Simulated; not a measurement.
Run report: MoSi2, single-point calculation

MoSi2 (I4/mmm, 3 atoms in the cell), computed with DFT, PBE, PAW with the program's default frozen-core files, scalar-relativistic, no spin polarisation.

Its volume is 0.90 times that of the source entry. It belongs to a series of runs on one base structure; here: volume scaled by 0.9, to set the pressure. Figures and captions count atoms from 1; the log counts them from 0 in places.

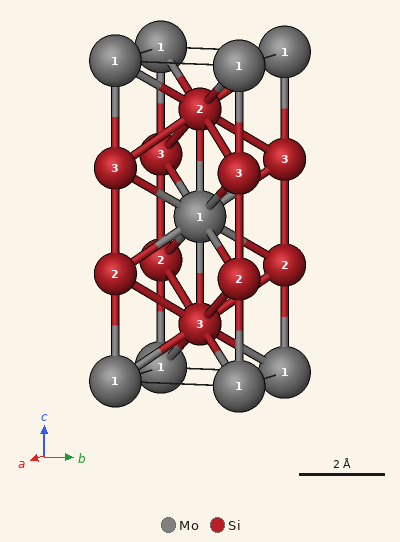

Fig. 1: The input geometry (ball-and-stick view of the cell 2 times as large as that of the calculation, set on its symmetry axes, seen slightly off an axis; atoms are numbered from 1 in the order of the input). An atom can appear more than once, as a periodic image. Near neighbours in the periodic cell (some may lie outside the picture): Mo has 10 Si at 2.53 to 2.55 Å; Si has 5 Mo at 2.53 to 2.55 Å and 5 Si at 2.51 to 2.55 Å.

### Input
```yaml
crystal:
  lattice:
    - [-1.552819984, 1.552819984, 3.8005442416]
    - [1.552819984, -1.552819984, 3.8005442416]
    - [1.552819984, 1.552819984, -3.8005442416]
  atoms:
    - { symbol: Mo, position: [0.0, 0.0, 0.0] }
    - { symbol: Si, position: [0.33510109, 0.33510109, 0.0] }
    - { symbol: Si, position: [-0.33510109, -0.33510109, 0.0] }
kpoints:
  mp_grid: { grid: [15, 15, 15] }
scf:
  occupations: { method: fermi_dirac, width: 0.05 }
hamiltonian:
  xc: pbe
  pseudopotentials: { kind: paw }
output:
  forces: true
  stress: true
  eigenvalues: true
  write_density: true
  write_potential: true
  elf: true
  volumetric_format: npy
```

Machine: 2 threads of Intel Xeon @ 2.50GHz (Skylake/Cascade Lake), 189 GiB of memory available, shared host.

Run as:
```bash
dft run input.yaml --threads 2 --pin off --max-ram 5120MiB --backend cpu --events-out ev --progress --plain --runs-dir out
```

### The program's output
```
Engine: dft, x86_64-unknown-linux-gnu
Pseudopotentials: kind: paw
Pseudopotential: Mo, paw, valence charge 14, recommended cutoff 420 eV (normal), Mo.paw
Pseudopotential: Si, paw, valence charge 4, recommended cutoff 420 eV (normal), Si.paw
Functional definition: PBE
  parameter kappa = 0.804
  parameter beta = 0.06672455060314922
  exchange = pbe_x(kappa = kappa, mu = beta*pi^2/3)
  correlation = pbe_c(beta = beta)
Crystal: 3 atoms, lattice volume = 36.656 Å³
Basis set: ecut = 420 eV, 761 PW (Γ), exchange–correlation on 60×60×60 points (8 copies of the dense FFT grid, shifted against one another)
Bands: 15, of which v1, the nominal top of the filled ones, is band 11 counted from 1 (10 counted from 0)
Symmetry: 16 space group operations
Space group: I4/mmm (ITA 139), of the structure as read, at distance tolerance 3.3e-5 Å
k-points: 288 of 3375
Non-local potential: Mo, projectors of the file, l = 0: 3, l = 1: 2, l = 2: 2, l = 3: 1
Non-local potential: Si, projectors of the file, l = 0: 2, l = 1: 2, l = 2: 2
PAW form: soft (Blöchl's): semilocal exchange-correlation on the pseudo side does not see the compensation charge
PAW one-centre angular grid: Mo, 590 points (default); XC on 64 Gauss nodes
PAW one-centre angular grid: Si, 110 points (default); XC on 64 Gauss nodes
Initial density: superposition of atomic densities (neutral atoms: chi_scale 0, normalization atom), corrected by the library's trained network
Initial wavefunctions: pseudopotential atomic-orbital guess
Functional: x = pbe(κ = 0.804, μ = 0.2195149727645171), c = pbe(β = 0.06672455060314922)
SCF iter   1: F=—  HF=-6228.808528 eV  |F-HF|=—  |Δ(HF+E_count)|=         —  Δρ=5.16e-3  dr2=8.96e-3  ethr=1.77e-3  ⟨swp⟩=5.4  Hψ=25153  notcnv=0
preconditioner: auto → Kerker (q_TF=auto, 2.506 Å⁻¹)  [metal: Δε(μ)=0.093 eV  Ē_g=8.370 eV  σ=0.050 eV  W_gap=0.40  n_scr=10 (ndim 8)  ℏωp=22.9 eV  f_vac=0.000  D(μ)=0.24/eV (n_scr^D=0)]
SCF iter   2: F=—  HF=-6228.806960 eV  |F-HF|=—  |Δ(HF+E_count)|=   1.57e-3  Δρ=2.93e-3  dr2=3.18e-3  ethr=4.07e-5  ⟨swp⟩=1.0  Hψ=6635  notcnv=0
SCF iter   3: F=—  HF=-6228.806106 eV  |F-HF|=—  |Δ(HF+E_count)|=   8.53e-4  Δρ=3.23e-4  dr2=4.44e-5  ethr=1.44e-5  ⟨swp⟩=2.5  Hψ=6925  notcnv=0
SCF iter   4: F=—  HF=-6228.806101 eV  |F-HF|=—  |Δ(HF+E_count)|=   5.39e-6  Δρ=1.02e-4  dr2=2.73e-6  ethr=2.02e-7  ⟨swp⟩=2.5  Hψ=6449  notcnv=0
SCF iter   5: F=—  HF=-6228.806101 eV  |F-HF|=—  |Δ(HF+E_count)|=   3.42e-7  Δρ=2.10e-5  dr2=1.82e-7  ethr=1.24e-8  ⟨swp⟩=2.3  Hψ=6420  notcnv=0
SCF iter   6: F=-6228.806101 eV  HF=-6228.806101 eV  |F-HF|=2.75e-9  |Δ(HF+E_count)|=   1.79e-8  Δρ=4.40e-6  dr2=6.09e-9  ethr=4.55e-10  ⟨swp⟩=8.2  Hψ=25791  notcnv=0
SCF 1 converged in 6 iterations: F = -6228.806101 eV  dr2 = 6.09e-9
  greatest PAW one-centre occupation: 0.998 electrons in one spin orbital (limit 2), on the Mo atom at site 0 (counted from 0), in its partial waves of l = 0
SCF converged after 6 iterations
Free energy (F): -6228.806101 eV
Harris-Foulkes:  -6228.806101 eV  (|F-HF|=2.75e-9)
Internal energy: -6228.804196 eV  (E = F + TS)
E sigma→0 (E₀):  -6228.805148 eV
Entropy (-TS):   -0.001905 eV (-0.635 meV/atom)
Fermi energy:    17.776084 eV
--- Per-component energies (eV) ---
  E_band       = -10.842887
  E_kinetic    = 540.941795
  E_local      = -1085.168631  (includes V_loc(G=0)·N_el)
  E_nonlocal   = 194.453377
  E_hartree    = 411.209363
  E_xc         = -302.027544
  E_vxc        = -333.535150  (∫ρ·V_xc dr)
  E_paw        = -4227.672159  (= ΣΔE_a)
  E_vpaw       = -149.950663  (= ΣTr[D̂ρ^β])
  E_aug_tail   = 0.000036  (compensation charges beyond the density's cutoff)
  E_ewald      = -1760.540431
  E_smearing   = -0.001905  (= −TS)
  E_closure    = 0.000000  (closes the sum)
  Σ components = -6228.806101   (vs F -6228.806101, Δ=0.00e0)
--- Forces (eV/Å), atoms counted from 1 ---
  atom   1  Mo     0.00000000     0.00000000     0.00000000
  atom   2  Si     0.00000000    -0.00000000    -0.27399929
  atom   3  Si     0.00000000    -0.00000000     0.27399929
  max |Σ_I F_I| component: 1.32e-16 eV/Å
--- Stress (GPa, compression-positive) ---
       26.381285       0.000000       0.000000
        0.000000      26.381285       0.000000
        0.000000       0.000000      30.115769
  P = ⅓ Tr σ = 27.6261 GPa (276.261 kbar)
--- Band table (eV; the first three rows and the last of 288) ---
  k-point 0: bands = ["-42.8190", "-17.0427", "-16.9096", "-16.9096", "3.6296", "10.7889", "14.2643", "14.5330", "14.8946", "14.8946", "18.1794", "20.6347", "21.5524", "21.5780", "21.5780"]
  k-point 1: bands = ["-42.8166", "-17.0395", "-16.9255", "-16.9229", "3.7799", "10.9254", "13.8308", "14.3187", "14.4935", "15.6425", "17.5940", "21.0439", "21.0900", "21.4617", "21.6627"]
  k-point 2: bands = ["-42.8097", "-17.0306", "-16.9691", "-16.9602", "4.2195", "11.2925", "13.1344", "13.6143", "14.4858", "16.3299", "16.3346", "20.6126", "21.4634", "21.6541", "21.8522"]
  k-point 287: bands = ["-42.8168", "-17.0804", "-16.9283", "-16.9106", "5.7749", "7.2208", "13.6417", "15.1723", "17.0011", "17.0772", "17.1450", "17.3558", "18.5716", "23.0830", "23.8776"]
```

### File rho_z.tsv
```
# z_ang	rho[e/angstrom^3]
# format = dft-planar-average/11
# lattice	-1.552819984	1.552819984	3.800544242
# lattice	1.552819984	-1.552819984	3.800544242
# lattice	1.552819984	1.552819984	-3.800544242
# sites	3
# site	42	0.000000000	0.000000000	0.000000000
# site	14	0.000000000	0.000000000	2.547133036
# site	14	0.000000000	0.000000000	-2.547133036
0.000000	9.184573e-1
0.146313	9.115680e-1
0.292625	8.908032e-1
0.438938	8.561210e-1
0.585250	8.081629e-1
0.731563	7.489102e-1
0.877876	6.819174e-1
1.024188	6.118936e-1
1.170501	5.438309e-1
1.316813	4.821137e-1
1.463126	4.298989e-1
1.609438	3.888162e-1
1.755751	3.589825e-1
1.902064	3.393669e-1
2.048376	3.284546e-1
2.194689	3.249789e-1
2.341001	3.284546e-1
2.487314	3.393669e-1
2.633627	3.589825e-1
2.779939	3.888162e-1
2.926252	4.298989e-1
3.072564	4.821137e-1
3.218877	5.438309e-1
3.365190	6.118936e-1
3.511502	6.819174e-1
3.657815	7.489102e-1
3.804127	8.081629e-1
3.950440	8.561210e-1
4.096752	8.908032e-1
4.243065	9.115680e-1
```

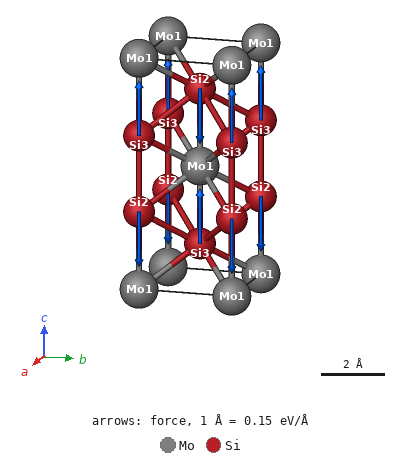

Fig. 2: Forces on the atoms as blue arrows (ball-and-stick view of the cell 2 times as large as that of the calculation, set on its symmetry axes, seen slightly off an axis; atoms are numbered from 1 in the order of the input). The largest act on Si2, Si3 (0.27 eV/Å). The geometry is not a stationary point of this energy.

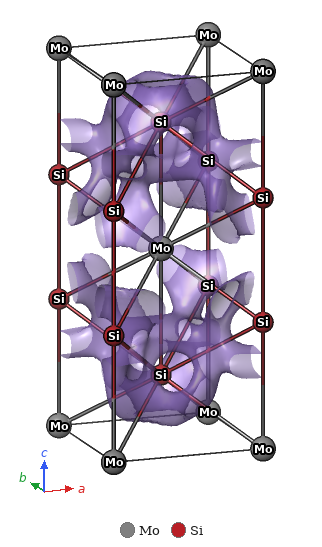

Fig. 3: Isosurface of the ELF at 0.6 (purple), seen slightly off an axis. Core shells and regions of very low density are left out. Sticks mark near contacts. The outline is the cell set on symmetry axes. The ELF exceeds this value in sheets that run through the cell in two directions, counted in one cell of 6 atoms. Profiles from the grid: Si–Si (2.51 Å): the ELF is about 0.50 at the midpoint. Si–Mo (2.53 Å): the ELF is about 0.40 at the midpoint. Core electrons are frozen (PAW), so the fields are smoothed inside the atomic spheres.

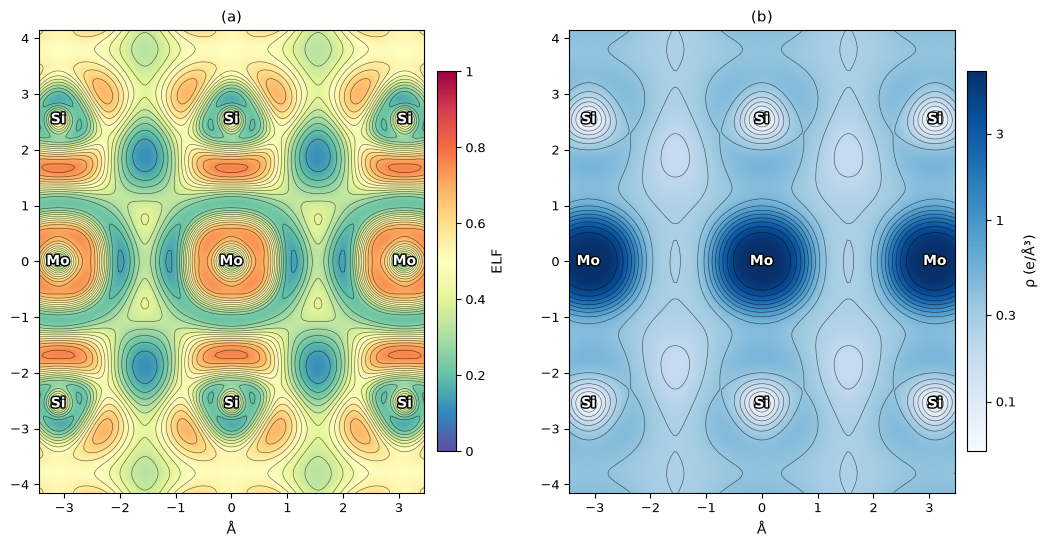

Fig. 4: (a) electron localisation function; (b) valence pseudo-density on the (100) plane of the conventional cell. Atoms in the plane: Mo and Si. Si–Mo (2.55 Å): ρ at the midpoint is about 0.44 e/Å³; the ELF is about 0.40 at the midpoint. Away from the nuclei the density in this plane falls to 0.17 e/Å³ at its lowest. The strong features right at Mo lie inside the PAW spheres (semicore, d or f shells) and say nothing about bonding.

### Key numbers

- outcome: converged
- space group (tolerance 0.01 Å): I4/mmm (139)
- electrons treated: 22
- free energy: −6228.8061 eV
- Fermi energy: 17.776 eV
- pressure: 27.63 GPa
- largest force (length of the vector): 0.274 eV/Å
- wall time: 14 s (CPU time 26 s)
- peak memory: 0.46 GiB

The cell is under a pressure of 28 GPa at this level, so it is not at its equilibrium volume.
